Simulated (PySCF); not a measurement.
## C$_{2}$H$_{4}$BCl$_{2}$: geometry relaxation

- system: C$_{2}$H$_{4}$BCl$_{2}$, multiplicity 2, SMILES C[CH]B(Cl)Cl
- method: PBE0-D3(BJ)/def2-SVP geometry optimisation, gas phase (PySCF 2.14.0)

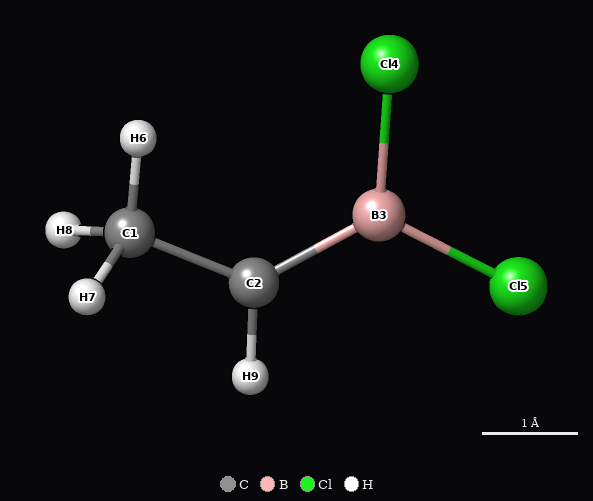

The structure as given in the input (ball-and-stick view, seen at a tilt; atoms are numbered from 1 in the order of the input).

**The input**
```
{"job": {"xc": "PBE0", "basis": "def2-SVP", "d3": "d3bj", "grid": 1, "kind": "geom"}, "charge": 0, "multiplicity": 2}
C     -1.215773     0.334727     0.141077
C      0.035838    -0.445817     0.177403
B      1.422905     0.115447     0.077856
Cl     1.700255     1.827669    -0.096869
Cl     2.812493    -0.936494     0.133328
H     -1.023193     1.397703     0.024684
H     -1.789561     0.166077     1.056274
H     -1.852342    -0.011797    -0.677348
H     -0.106188    -1.513692     0.287296
```

The first line tells a small driver script what to run in PySCF; the rest is the geometry in Å.

Hardware: 1 CPU thread, shared host.

Run as:
```bash
OMP_NUM_THREADS=1 python <driver script> task.json out
```

**The program's output**
```
step   0  E = -1023.13140628  max force = 0.011857
step   1  E = -1023.13264670  max force = 0.003490
step   2  E = -1023.13269554  max force = 0.000773
step   3  E = -1023.13269715  max force = 0.000188
optimisation converged
```

**Trajectory as extended XYZ (Å, eV, eV/Å), 4 frames, from step=0 to step=3**
```
9
Properties=species:S:1:pos:R:3:forces:R:3 step=0 energy=-27840.82365
C    -1.2158    0.3347    0.1411    0.3572  -0.1193  -0.0032
C     0.0358   -0.4458    0.1774   -0.6097   0.1247   0.0017
B     1.4229    0.1154    0.0779    0.3098  -0.0241  -0.0081
Cl    1.7003    1.8277   -0.0969    0.0420   0.5346  -0.0558
Cl    2.8125   -0.9365    0.1333    0.3823  -0.3295   0.0229
H    -1.0232    1.3977    0.0247   -0.0461   0.4297  -0.0380
H    -1.7896    0.1661    1.0563   -0.2612  -0.0046   0.3281
H    -1.8523   -0.0118   -0.6774   -0.2806  -0.0737  -0.2980
H    -0.1062   -1.5137    0.2873    0.1065  -0.5379   0.0503
9
Properties=species:S:1:pos:R:3:forces:R:3 step=1 energy=-27840.85740
C    -1.2222    0.3408    0.1403   -0.1174   0.0501  -0.0003
C     0.0259   -0.4474    0.1762    0.0812  -0.1118   0.0079
B     1.4402    0.1043    0.0761    0.1099   0.1107  -0.0139
Cl    1.7255    1.8417   -0.1076   -0.0094  -0.1794   0.0164
Cl    2.8339   -0.9764    0.1410   -0.1014   0.0858  -0.0042
H    -1.0394    1.4184    0.0238    0.0004  -0.0194   0.0022
H    -1.8128    0.1812    1.0627    0.0170   0.0091  -0.0292
H    -1.8765    0.0023   -0.6856    0.0178   0.0155   0.0249
H    -0.0893   -1.5342    0.2882    0.0019   0.0394  -0.0038
9
Properties=species:S:1:pos:R:3:forces:R:3 step=2 energy=-27840.85873
C    -1.2227    0.3447    0.1404   -0.0177   0.0009   0.0008
C     0.0254   -0.4493    0.1768    0.0345   0.0006  -0.0011
B     1.4417    0.1019    0.0759   -0.0301  -0.0397   0.0050
Cl    1.7333    1.8285   -0.1107    0.0072   0.0280  -0.0043
Cl    2.8274   -0.9813    0.1440   -0.0011   0.0004   0.0006
H    -1.0351    1.4212    0.0241    0.0022  -0.0103   0.0010
H    -1.8133    0.1878    1.0622    0.0043   0.0041  -0.0084
H    -1.8772    0.0095   -0.6856    0.0045   0.0060   0.0069
H    -0.0922   -1.5348    0.2894   -0.0038   0.0100  -0.0007
9
Properties=species:S:1:pos:R:3:forces:R:3 step=3 energy=-27840.85877
C    -1.2221    0.3485    0.1406    0.0067  -0.0039   0.0002
C     0.0238   -0.4497    0.1773   -0.0054   0.0073  -0.0003
B     1.4408    0.0968    0.0756   -0.0060   0.0096  -0.0010
Cl    1.7377    1.8239   -0.1141   -0.0004  -0.0032  -0.0004
Cl    2.8239   -0.9886    0.1453    0.0080  -0.0093   0.0010
H    -1.0302    1.4238    0.0244    0.0017   0.0010  -0.0001
H    -1.8132    0.1939    1.0621   -0.0014   0.0009   0.0019
H    -1.8772    0.0159   -0.6854   -0.0016   0.0006  -0.0019
H    -0.0979   -1.5343    0.2909   -0.0015  -0.0028   0.0006
```

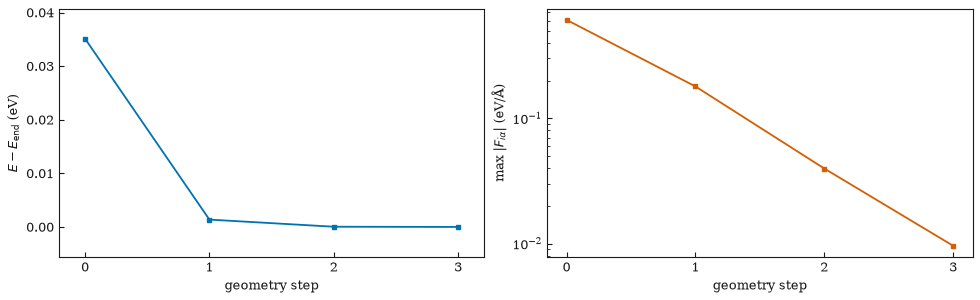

Progress of the relaxation, step by step (steps are counted from 0).

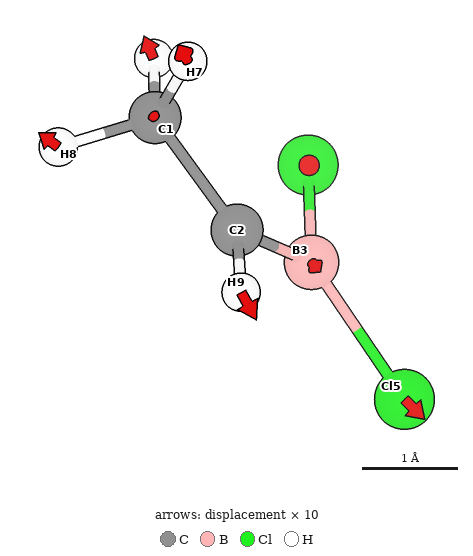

The starting structure with the displacements as red arrows, magnified 10 times (ball-and-stick view, seen at a tilt). The two geometries are laid on each other by the best rigid fit. Over 3 geometry steps the energy falls by 0.035 eV. The largest force component goes from 0.61 to 0.0096 eV/Å. H9 moves most after the best rigid fit: 0.035 Å. By element the largest moves are H 0.035 Å, Cl 0.032 Å, B 0.018 Å, C 0.009 Å. Distances before and after: C2–B3 1.500 → 1.522 Å, B3–Cl4 1.743 → 1.763 Å, C2–H9 1.083 → 1.097 Å, C1–H7 1.093 → 1.106 Å. Among the angles that change: B3–C2–H9 119.8° → 117.7°. (Atoms are counted from 1 in the order of the input.)

**Key numbers**

- outcome: converged
- total energy: −1023.132697 hartree
- ⟨S²⟩: 0.753
- dipole moment: 2.35 D
- point group: Cs
- wall time: 20 s
- peak memory: 0.41 GiB
